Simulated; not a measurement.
# Electron bands of 1T-SnSe₂ bilayer in an electric field

1T-SnSe₂ bilayer, a = 3.835 Å in the plane. A PBE calculation by the program (a plane-wave cutoff of 420 eV and 12 × 12 × 1 k-points). The field stands at right angles to the layer. Each panel has its zero at its own valence-band top.

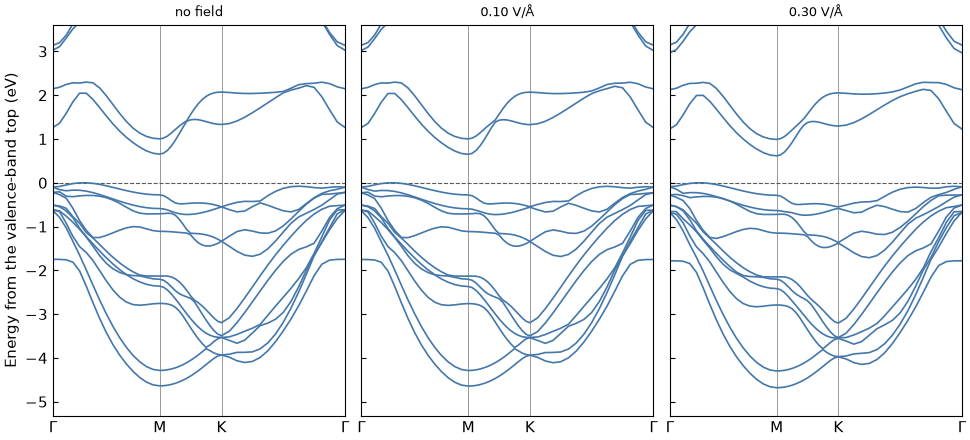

```
   field  gap on the path (eV)  smallest vertical gap (eV)                                     valence top  conduction bottom
no field                  0.65                        0.93  between Γ and M (about 31 % of the way from Γ)                  M
0.10 V/Å                  0.65                        0.93  between Γ and M (about 31 % of the way from Γ)                  M
0.30 V/Å                  0.61                        0.90  between Γ and M (about 25 % of the way from Γ)                  M
```

The gap on this path is largest with no field, 0.65 eV, and smallest with 0.30 V/Å, 0.61 eV. Spin–orbit coupling is left out.

What the underlying runs cost (PBE-D3(BJ), SnSe2, 6 atoms, k-mesh 12×12×1, cutoff 420 eV), all on 4 threads of Intel Xeon at 2.50GHz (Skylake/Cascade Lake), shared host:

| run | runs | wall time |
| --- | --- | --- |
| SCF, bands and DOS | 1 | 46 s |
| SCF and bands | 2 | 42 to 49 s each |
